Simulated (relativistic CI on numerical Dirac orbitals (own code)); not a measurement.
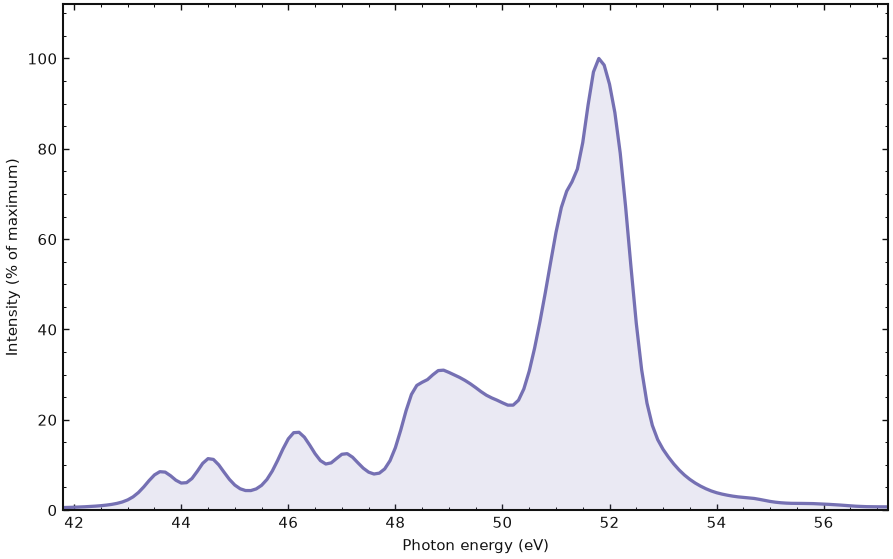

Computed core-level spectrum (absorption) of an ion of charge +6 in a field of Td symmetry with 10Dq = −37,900 cm⁻¹. Multiplet model: relativistic Dirac–Coulomb–Breit theory, one configuration a step, Slater integrals scaled by 0.8, 10 K, Voigt broadening (Lorentzian 0.45 eV, Gaussian 0.3 eV full widths), computed with a radial Dirac CI code.

Identify the element and the shell or line.

Answer. N₆,₇ X-ray absorption of Re⁶⁺ (rhenium, Z = 75), initial configuration [Xe] 4f¹⁴ 5d. The main maxima lie at 43.6 eV (8), 44.5 eV (11), 46.2 eV (17), 47.1 eV (12), 48.9 eV (31) and 51.8 eV (100), heights in % of the largest; the centroid is at 50.2 eV. The ground state has S = 0.50.

Limits of the model: free-ion energies, so absolute edge positions are off by a few eV from solids.
